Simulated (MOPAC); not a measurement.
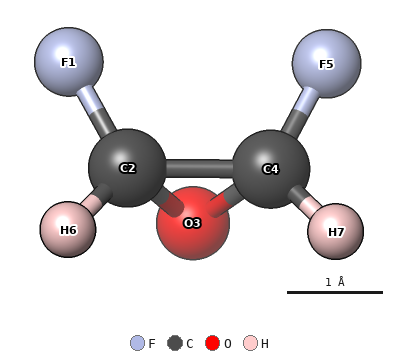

Figure 1. The structure (ball-and-stick view, seen at a tilt; atoms are numbered from 1 in the order of the input). Bond lengths as drawn: C–C 1.51 Å, C–F 1.34 Å, C–H 1.09 Å and C–O 1.46 Å.

## Run report: C2H2F2O, frequency calculation (part 1 of 2)

- system: C2H2F2O, SMILES FC1OC1F
- method: PM6-D3H4X, closed shell, dispersion D3H4X, COSMO solvent acetonitrile (MOPAC 23.2.5)

The geometry was optimised with PM6-D3H4X.

**What the program printed**
```
MOPAC v23.2.5
PM6-D3H4X CALCULATION RESULTS

 *  PM6-D3H4   - CORRECT DISPERSION AND HYDROGEN BOND TERMS USING THE D3H4 METHOD
 *  EPS=35.7   - USE COSMO IMPLICIT SOLVATION MODEL
 *  PRECISE    - TIGHTER CRITERIA TO BE USED
 *  FORCE      - FORCE CALCULATION SPECIFIED
 *  THREADS=1  - MULTI-THREADING NOT USED
 *  AUX        - OUTPUT AUXILIARY INFORMATION
 *  THERMO     - THERMODYNAMIC QUANTITIES TO BE CALCULATED
FORCE THERMO EPS=35.7 PRECISE PM6-D3H4X AUX(PRECISION=6) T=10M THREADS=1

   ATOM   CHEMICAL          X               Y               Z
  NUMBER   SYMBOL      (ANGSTROMS)     (ANGSTROMS)     (ANGSTROMS)

     1       F          0.00000000  *   0.00000000  *   0.00000000  *
     2       C          1.33907900  *   0.00000000  *   0.00000000  *
     3       O          1.79836900  *   1.38158600  *   0.00000000  *
     4       C          2.01976200  *   0.59853300  *   1.20746200  *
     5       F          1.22538300  *   1.07605500  *   2.17437200  *
     6       H          1.77593400  *  -0.70072800  *  -0.71891500  *
     7       H          3.04832900  *   0.42004300  *   1.53766900  *

          CARTESIAN COORDINATES

    NO.       ATOM           X           Y           Z

     1         F          0.0000      0.0000      0.0000
     2         C          1.3391      0.0000      0.0000
     3         O          1.7984      1.3816      0.0000
     4         C          2.0198      0.5985      1.2075
     5         F          1.2254      1.0761      2.1744
     6         H          1.7759     -0.7007     -0.7189
     7         H          3.0483      0.4200      1.5377

           Empirical Formula: C2 H2 O F2  =     7 atoms

      MOLECULAR POINT GROUP   :   Cs

      RHF CALCULATION, NO. OF DOUBLY OCCUPIED LEVELS = 15

          HEAT OF FORMATION =    -113.585030 KCALS/MOLE

          CARTESIAN COORDINATE DERIVATIVES

   NUMBER  ATOM         X            Y            Z

     1       F      0.178468     0.057723     0.052693
     2       C     -0.276654    -0.100071    -0.306495
     3       O     -0.046178     0.009655     0.042297
     4       C      0.206737    -0.000088     0.109317
     5       F     -0.057560    -0.074888    -0.002022
     6       H      0.036742     0.011846     0.053245
     7       H     -0.041556     0.095823     0.050965

 DIPOLE           X         Y         Z       TOTAL
 POINT-CHG.     2.899    -3.787     0.236     4.775
 HYBRID        -0.451     0.746    -0.114     0.879
 SUM            2.448    -3.041     0.122     3.906

          GRADIENT NORM =   0.55128

          TIME FOR SCF CALCULATION =    0.01

          TIME FOR DERIVATIVES     =    0.00

          MOLECULAR WEIGHT =   80.03

          ROTATIONAL CONSTANTS IN CM(-1)

          A =    0.30991274   B =    0.16685353   C =    0.13055798

           PRINCIPAL MOMENTS OF INERTIA IN UNITS OF 10**(-40)*GRAM-CM**2

          A =       90.3246   B =      167.7684   C =      214.4086

          ORIENTATION OF MOLECULE IN FORCE CALCULATION

    NO.       ATOM         X         Y         Z

     1          F      -1.2152   -0.6179   -0.7077
     2          C       0.1239   -0.6179   -0.7077
     3          O       0.5832    0.7637   -0.7077
     4          C       0.8045   -0.0194    0.4998
     5          F       0.0102    0.4581    1.4667
     6          H       0.5607   -1.3186   -1.4266
     7          H       1.8331   -0.1979    0.8300

    FIRST DERIVATIVES WILL BE USED IN THE CALCULATION OF SECOND DERIVATIVES

          ESTIMATED TIME TO COMPLETE CALCULATION =        1.31 SECONDS

    FOR POINT-GROUP Cs   THERE ARE   2 UNIQUE SYMMETRY FUNCTIONS.

 STEP:   1 TIME =     0.03 SECS, INTEGRAL =      0.03 TIME LEFT:    599.96
 STEP:   2 TIME =     0.03 SECS, INTEGRAL =      0.05 TIME LEFT:    599.93
 STEP:   3 TIME =     0.03 SECS, INTEGRAL =      0.09 TIME LEFT:    599.90
 STEP:   4 TIME =     0.02 SECS, INTEGRAL =      0.11 TIME LEFT:    599.88
 STEP:   5 TIME =     0.03 SECS, INTEGRAL =      0.14 TIME LEFT:    599.85
 STEP:   6 TIME =     0.03 SECS, INTEGRAL =      0.17 TIME LEFT:    599.82
 STEP:   7 TIME =     0.03 SECS, INTEGRAL =      0.20 TIME LEFT:    599.79
 STEP:   8 TIME =     0.02 SECS, INTEGRAL =      0.22 TIME LEFT:    599.77
 STEP:   9 TIME =     0.03 SECS, INTEGRAL =      0.25 TIME LEFT:    599.74
 STEP:  10                       INTEGRAL =      0.25 TIME LEFT:    599.74
 STEP:  11                       INTEGRAL =      0.25 TIME LEFT:    599.74
 STEP:  12                       INTEGRAL =      0.25 TIME LEFT:    599.74
 STEP:  13                       INTEGRAL =      0.25 TIME LEFT:    599.74
 STEP:  14                       INTEGRAL =      0.25 TIME LEFT:    599.74
 STEP:  15                       INTEGRAL =      0.25 TIME LEFT:    599.74
 STEP:  16 TIME =     0.02 SECS, INTEGRAL =      0.27 TIME LEFT:    599.71
 STEP:  17 TIME =     0.03 SECS, INTEGRAL =      0.30 TIME LEFT:    599.69
 STEP:  18 TIME =     0.03 SECS, INTEGRAL =      0.32 TIME LEFT:    599.66
 STEP:  19                       INTEGRAL =      0.32 TIME LEFT:    599.66
 STEP:  20                       INTEGRAL =      0.32 TIME LEFT:    599.66
 STEP:  21                       INTEGRAL =      0.32 TIME LEFT:    599.66

(To convert to Hartree/Bohr^2, multiply by (10^(-21) x N x a0^2)/(4.184 x 627.51) =  0.0642)

           FORCE MATRIX IN MILLIDYNES/ANGSTROM

                  F  1       C  2       O  3       C  4       F  5       H  6
 ------------------------------------------------------------------------------
     F    1   7.464435
     C    2   5.967292  12.998116
     O    3   1.025369   4.368086   8.136858
     C    4   0.679804   4.556334   4.359669  12.998116
     F    5   0.026962   0.680075   1.023794   5.967292   7.464435
     H    6   0.675448   3.276106   0.544415   0.435970   0.059902   4.034559
     H    7   0.059664   0.435084   0.544575   3.273140   0.674353   0.030972

                  H  7
 ------------------
     H    7   4.034559

          HEAT OF FORMATION =    -113.585030 KCALS/MOLE

          ZERO POINT ENERGY      24.022 KCAL/MOL

           NORMAL COORDINATE ANALYSIS (Total motion = 1 Angstrom)

   Root No.       1         2         3         4         5         6         7         8

                 1 A'      1 A"      2 A'      2 A"      3 A"      3 A'      4 A"      4 A'

                 211.5     352.1     485.8     545.2     810.0     834.7     988.4    1022.4

           1    0.0460    0.0195   -0.0799   -0.0863   -0.0059    0.0327   -0.0128    0.0063
           2    0.0792    0.0808   -0.1143   -0.0388   -0.0098   -0.0004   -0.0029    0.0021
           3    0.2418   -0.0328    0.0108   -0.0589   -0.0074    0.0059    0.0072   -0.0059
           4    0.0533    0.0225   -0.0698   -0.0708    0.0267   -0.0041   -0.0009   -0.0051
           5    0.0190   -0.0625    0.1163    0.0191    0.2105    0.0039   -0.0013   -0.0356
           6   -0.0329    0.0712   -0.0189    0.1498    0.0023    0.0832   -0.0535    0.0830
           7    0.0808   -0.0491    0.2256    0.0371   -0.0616   -0.0052    0.0242    0.0229
           8    0.0096   -0.0431    0.0258    0.0326   -0.0541    0.0827    0.0212    0.0372
           9   -0.0502   -0.0871   -0.1399    0.0659   -0.1094   -0.0380    0.0429   -0.0313
          10    0.0486    0.0157   -0.0693    0.1569    0.0609   -0.0638   -0.0385   -0.0502
          11    0.0149    0.0961    0.1168    0.0566   -0.1335   -0.0486   -0.0333   -0.0751
          12   -0.0412   -0.0034   -0.0182    0.0031    0.1533   -0.0228   -0.0165    0.0030
          13   -0.1753   -0.0064   -0.0143   -0.0051   -0.0053    0.0153    0.0117    0.0072
          14   -0.1152   -0.0693   -0.0568   -0.0415   -0.0001   -0.0157    0.0020    0.0029
          15   -0.1512    0.0560    0.1270   -0.1033   -0.0126   -0.0249   -0.0090   -0.0042
          16   -0.0783    0.0177   -0.0581   -0.0464    0.0167    0.0874    0.0414   -0.0240
          17    0.0193   -0.1789    0.0327    0.0005   -0.0211   -0.1564   -0.2980    0.2774
          18   -0.0996    0.1862    0.0603    0.1744    0.2040    0.2865    0.2708   -0.2495
          19    0.0184    0.0599   -0.0895    0.1536    0.1297   -0.0989    0.0644    0.0666
          20    0.1043    0.2471    0.0050    0.0937    0.1497   -0.3200    0.3909    0.3571
          21    0.0722   -0.0484    0.0041    0.0158    0.0558   -0.0442   -0.0829   -0.0884

   Root No.       9        10        11        12        13        14        15

                 5 A'      5 A"      6 A'      6 A"      7 A'      7 A"      8 A'

                1150.1    1151.3    1203.7    1264.0    1477.6    2646.5    2659.7

           1   -0.0076   -0.0408    0.0890   -0.0809    0.0477    0.0013   -0.0003
           2   -0.0070    0.0085   -0.0053   -0.0027    0.0014   -0.0004    0.0004
           3   -0.0083    0.0080   -0.0036   -0.0012    0.0038   -0.0002    0.0007
           4    0.0313    0.0202   -0.0919    0.1614   -0.1858    0.0122   -0.0149
           5   -0.0179   -0.0136    0.0745   -0.0095   -0.1590   -0.0226    0.0242
           6    0.0007   -0.0094    0.0272    0.0049   -0.1299   -0.0244    0.0225
           7   -0.0074   -0.0044   -0.0047    0.0045    0.0130   -0.0006   -0.0007
           8    0.0437   -0.0039   -0.0698    0.0039    0.1169   -0.0005   -0.0004
           9   -0.0175   -0.0078    0.0372    0.0079   -0.0652   -0.0010    0.0006
          10    0.0245   -0.0236   -0.1008   -0.0957    0.0401   -0.0329   -0.0337
          11   -0.0239    0.0105    0.0667    0.0672    0.0395    0.0045    0.0077
          12   -0.0114    0.0033    0.0115    0.1118    0.2712   -0.0124   -0.0109
          13    0.0040    0.0330    0.0573    0.0462    0.0251   -0.0011   -0.0008
          14    0.0032   -0.0152   -0.0331   -0.0277   -0.0183    0.0006   -0.0000
          15    0.0122   -0.0218   -0.0598   -0.0604   -0.0363    0.0006   -0.0002
          16   -0.3774    0.3949   -0.2472   -0.2071    0.0595   -0.1807    0.1803
          17   -0.1831    0.1503    0.0257   -0.0764   -0.0733    0.2998   -0.3005
          18   -0.0791    0.0595   -0.0241   -0.1224   -0.0526    0.3024   -0.3016
          19   -0.1018   -0.1381   -0.1386    0.0075    0.0994    0.4323    0.4318
          20    0.0591    0.0753    0.1211   -0.0990   -0.0381   -0.0787   -0.0795
          21    0.4104    0.3966    0.1688   -0.2320    0.0183    0.1445    0.1450

           MASS-WEIGHTED COORDINATE ANALYSIS (NORMAL COORDINATES)

   Root No.       1         2         3         4         5         6         7         8

                 1 A'      1 A"      2 A'      2 A"      3 A"      3 A'      4 A"      4 A'

                 211.5     352.1     485.8     545.2     810.0     834.7     988.4    1022.4

           1    0.1195    0.0918   -0.2272   -0.3279   -0.0213    0.1882   -0.0825    0.0375
           2    0.2054    0.3806   -0.3252   -0.1476   -0.0353   -0.0025   -0.0185    0.0124
           3    0.6273   -0.1545    0.0308   -0.2241   -0.0267    0.0340    0.0463   -0.0352
           4    0.1099    0.0841   -0.1579   -0.2139    0.0763   -0.0188   -0.0044   -0.0246
           5    0.0392   -0.2342    0.2631    0.0578    0.6011    0.0179   -0.0067   -0.1697
           6   -0.0678    0.2668   -0.0427    0.4528    0.0066    0.3813   -0.2754    0.3960
           7    0.1923   -0.2122    0.5888    0.1294   -0.2031   -0.0274    0.1435    0.1261
           8    0.0228   -0.1864    0.0674    0.1139   -0.1783    0.4373    0.1260    0.2050
           9   -0.1196   -0.3768   -0.3651    0.2300   -0.3605   -0.2009    0.2547   -0.1724
          10    0.1002    0.0589   -0.1567    0.4742    0.1739   -0.2925   -0.1983   -0.2396
          11    0.0307    0.3598    0.2641    0.1710   -0.3812   -0.2225   -0.1714   -0.3586
          12   -0.0850   -0.0129   -0.0411    0.0093    0.4377   -0.1046   -0.0847    0.0141
          13   -0.4547   -0.0302   -0.0407   -0.0194   -0.0192    0.0880    0.0758    0.0433
          14   -0.2990   -0.3265   -0.1615   -0.1578   -0.0004   -0.0903    0.0126    0.0175
          15   -0.3923    0.2640    0.3612   -0.3928   -0.0452   -0.1437   -0.0583   -0.0250
          16   -0.0468    0.0192   -0.0381   -0.0406    0.0138    0.1160    0.0618   -0.0332
          17    0.0115   -0.1941    0.0214    0.0005   -0.0175   -0.2077   -0.4442    0.3836
          18   -0.0595    0.2020    0.0395    0.1527    0.1687    0.3804    0.4037   -0.3449
          19    0.0110    0.0650   -0.0587    0.1345    0.1073   -0.1313    0.0959    0.0921
          20    0.0623    0.2681    0.0033    0.0820    0.1238   -0.4249    0.5828    0.4937
          21    0.0431   -0.0525    0.0027    0.0138    0.0462   -0.0587   -0.1236   -0.1223

   Root No.       9        10        11        12        13        14        15

                 5 A'      5 A"      6 A'      6 A"      7 A'      7 A"      8 A'

                1150.1    1151.3    1203.7    1264.0    1477.6    2646.5    2659.7

           1   -0.0498   -0.2640    0.4129   -0.3511    0.1387    0.0085   -0.0018
           2   -0.0458    0.0548   -0.0244   -0.0119    0.0040   -0.0027    0.0026
           3   -0.0545    0.0521   -0.0168   -0.0053    0.0110   -0.0016    0.0043
           4    0.1631    0.1038   -0.3391    0.5574   -0.4301    0.0622   -0.0761
           5   -0.0936   -0.0701    0.2749   -0.0328   -0.3680   -0.1155    0.1232
           6    0.0036   -0.0485    0.1003    0.0170   -0.3007   -0.1244    0.1148
           7   -0.0445   -0.0259   -0.0201    0.0178    0.0348   -0.0033   -0.0043
           8    0.2629   -0.0230   -0.2971    0.0155    0.3122   -0.0028   -0.0024
           9   -0.1052   -0.0463    0.1584    0.0314   -0.1742   -0.0057    0.0036
          10    0.1277   -0.1217   -0.3719   -0.3305    0.0927   -0.1678   -0.1719
          11   -0.1245    0.0543    0.2462    0.2321    0.0915    0.0228    0.0390
          12   -0.0594    0.0169    0.0423    0.3860    0.6276   -0.0633   -0.0554
          13    0.0262    0.2139    0.2658    0.2004    0.0730   -0.0071   -0.0052
          14    0.0212   -0.0986   -0.1535   -0.1204   -0.0534    0.0037   -0.0002
          15    0.0801   -0.1411   -0.2776   -0.2623   -0.1057    0.0040   -0.0016
          16   -0.5702    0.5889   -0.2641   -0.2071    0.0399   -0.2670    0.2661
          17   -0.2767    0.2241    0.0274   -0.0764   -0.0491    0.4430   -0.4436
          18   -0.1195    0.0887   -0.0258   -0.1224   -0.0352    0.4468   -0.4452
          19   -0.1538   -0.2059   -0.1481    0.0075    0.0666    0.6388    0.6374
          20    0.0892    0.1124    0.1294   -0.0990   -0.0255   -0.1163   -0.1173
          21    0.6200    0.5915    0.1804   -0.2321    0.0123    0.2135    0.2141

          DESCRIPTION OF VIBRATIONS

 VIBRATION          1    1A'         ATOM PAIR     ENERGY CONTRIBUTION    RADIAL
 FREQUENCY           211.52         C 4 -- F 5         +20.2% ( 94.9%)      0.0%
 TRANSITION DIPOLE   0.3622         F 1 -- C 2         +20.2% ( 94.9%)      0.0%
 TRAVEL (Ang.)       0.2029         C 2 -- C 4         +16.8% ( 86.6%)    100.0%
 REDUCED MASS        7.7461         C 2 -- O 3         +11.1% ( 70.3%)      1.1%
 EFFECTIVE MASS     21.6356         O 3 -- C 4         +11.1% ( 70.3%)      1.1%
 FORCE CONSTANT      0.2042         C 2 -- H 6         +10.3% ( 67.7%)      9.9%
                            C 4 -- H 7         +10.3% ( 67.7%)     10.0%

 VIBRATION          2    1A"         ATOM PAIR     ENERGY CONTRIBUTION    RADIAL
 FREQUENCY           352.14         C 2 -- O 3         +17.1% ( 95.6%)      0.5%
 TRANSITION DIPOLE   0.5140         O 3 -- C 4         +17.1% ( 95.6%)      0.5%
 TRAVEL (Ang.)       0.2814         C 2 -- C 4         +16.3% ( 93.2%)      0.0%
 REDUCED MASS        2.4174         C 4 -- F 5         +12.9% ( 83.0%)      0.0%
 EFFECTIVE MASS     19.7597         F 1 -- C 2         +12.9% ( 83.0%)      0.0%
 FORCE CONSTANT      0.1766         C 4 -- H 7         +11.8% ( 79.1%)      0.8%
                            C 2 -- H 6         +11.8% ( 79.1%)      0.8%

 VIBRATION          3    2A'         ATOM PAIR     ENERGY CONTRIBUTION    RADIAL
 FREQUENCY           485.82         C 2 -- C 4         +21.1% ( 84.3%)     99.0%
 TRANSITION DIPOLE   1.4805         C 2 -- O 3         +20.5% ( 83.1%)      0.4%
 TRAVEL (Ang.)       0.1678         O 3 -- C 4         +20.5% ( 83.0%)      0.4%
 REDUCED MASS        4.9295         C 4 -- F 5         +10.3% ( 59.0%)      1.4%
 EFFECTIVE MASS     17.3235         F 1 -- C 2         +10.3% ( 59.0%)      1.3%
 FORCE CONSTANT      0.6855

 VIBRATION          4    2A"         ATOM PAIR     ENERGY CONTRIBUTION    RADIAL
 FREQUENCY           545.24         C 2 -- C 4         +24.4% (116.0%)      0.0%
 TRANSITION DIPOLE   0.5134         O 3 -- C 4         +14.6% ( 89.8%)     15.2%
 TRAVEL (Ang.)       0.2070         C 2 -- O 3         +14.6% ( 89.8%)     15.3%
 REDUCED MASS        2.8870         C 4 -- F 5         +13.7% ( 87.0%)      2.6%
 EFFECTIVE MASS     18.1647         F 1 -- C 2         +13.7% ( 87.0%)      2.5%
 FORCE CONSTANT      0.5057

 VIBRATION          5    3A"         ATOM PAIR     ENERGY CONTRIBUTION    RADIAL
 FREQUENCY           810.04         C 2 -- C 4         +17.4% ( 86.7%)      0.0%
 TRANSITION DIPOLE   2.0592         O 3 -- C 4         +17.3% ( 86.4%)     83.6%
 TRAVEL (Ang.)       0.1461         C 2 -- O 3         +17.3% ( 86.4%)     83.5%
 REDUCED MASS        3.8990         F 1 -- C 2         +12.4% ( 73.1%)      2.3%
 EFFECTIVE MASS     13.2128         C 4 -- F 5         +12.4% ( 73.1%)      2.3%
 FORCE CONSTANT      1.5074         C 2 -- H 6         +11.6% ( 70.7%)     16.9%
                            C 4 -- H 7         +11.6% ( 70.7%)     16.8%

 VIBRATION          6    3A'         ATOM PAIR     ENERGY CONTRIBUTION    RADIAL
 FREQUENCY           834.73         C 2 -- C 4         +21.8% ( 70.0%)    100.0%
 TRANSITION DIPOLE   1.1878         C 2 -- O 3         +18.0% ( 63.5%)     30.3%
 TRAVEL (Ang.)       0.2314         O 3 -- C 4         +18.0% ( 63.5%)     30.2%
 REDUCED MASS        1.5083         C 2 -- H 6         +11.2% ( 50.2%)     57.2%
 EFFECTIVE MASS      9.9645         C 4 -- H 7         +11.2% ( 50.2%)     56.9%
 FORCE CONSTANT      0.6192
```

Run time: the MOPAC run behind this (7 atoms in its input) took 0.39 s of wall time on one thread of Arm Neoverse N1. Launch command: `mopac run.mop`. The host was shared with other jobs, which can slow a run.
